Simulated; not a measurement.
# RuAl/MgO/V, plane by plane

A film of MgO between RuAl and V, with empty space beyond the electrodes. The atoms were relaxed with PBE.

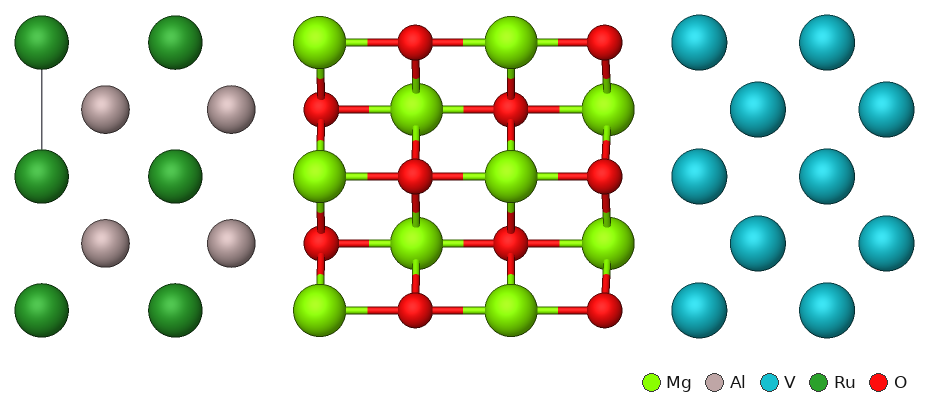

MgO has the rock-salt structure here. Left to right the picture shows four planes of RuAl, four planes that hold Mg and O, and four planes of V. From its first to its last plane the MgO film measures 6.41 Å. Next to it the electrodes' nearest planes stand 2.00 Å away on the left and 2.08 Å on the right. To share one net in the plane, the materials are stretched (+) or compressed (−) along the interface: RuAl by +0.1 %, MgO by −0.1 % and V by +0.8 %.

| plane | atoms | distance to the next (Å) |
| --- | --- | --- |
| 1 | 1 Ru | 1.43 |
| 2 | 1 Al | 1.57 |
| 3 | 1 Ru | 1.25 |
| 4 | 1 Al | 2.00 |
| 5 | 1 O and 1 Mg | 2.14 |
| 6 | 1 O and 1 Mg | 2.13 |
| 7 | 1 O and 1 Mg | 2.14 |
| 8 | 1 O and 1 Mg | 2.08 |
| 9 | 1 V | 1.31 |
| 10 | 1 V | 1.55 |
| 11 | 1 V | 1.33 |
| 12 | 1 V |  |

Run time: 40 s on 4 threads of Intel Xeon Platinum 8488C (Sapphire Rapids), shared host (relaxation of atoms, PBE, Mg2AlV2RuO2, 16 atoms, k-mesh 8×8×1, cutoff 420 eV).
